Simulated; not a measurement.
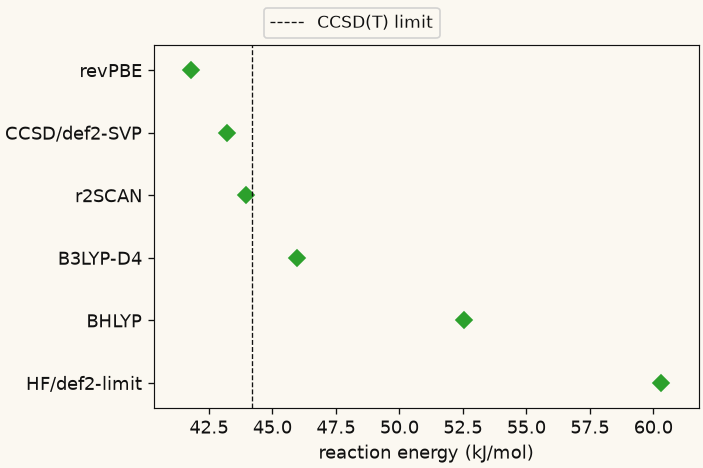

Electronic reaction energy of GeSi₂H₆O₂ ([SiH3][O][Ge][O][SiH3]) [singlet] + Si₂NH₆Cl (N[SiH2][SiH2]Cl) → Si₃NH₈Cl ([SiH3]N[SiH2][SiH2]Cl) + GeSiH₄O₂ ([OH][Ge][O][SiH3]) [singlet] (SMILES in brackets) at several levels (functionals in def2-TZVPP unless a basis is named), isolated molecules at PBE0-D4 triple-zeta geometries, minima by their frequencies, no zero-point or thermal terms. The line is frozen-core CCSD(T) at the basis limit (MP2 extrapolated from triple and quadruple zeta, plus CCSD(T) less MP2 in a smaller set). No dispersion term is added to revPBE, r2SCAN and BHLYP. The distance of CCSD/def2-SVP to the limit includes basis error.

**Which level comes closest to the line (CCSD(T) limit), and which misses most?**

Closest r2SCAN (44.0 kJ/mol), against 44.2 kJ/mol; farthest HF/def2-limit (60.3 kJ/mol).

**Give the values.**

```tsv
level	kJ/mol	less CCSD(T) limit
revPBE	41.8	−2.4
CCSD/def2-SVP	43.2	−1.0
r2SCAN	44.0	−0.2
B3LYP-D4	46.0	1.8
BHLYP	52.6	8.4
HF/def2-limit	60.3	16.1
CCSD(T) limit	44.2	0.0
```

Known limits of this run: no scalar relativity up to krypton; outer-core shells are correlated without core-valence functions, which makes the correlated values less sure; one conformer of each flexible molecule.
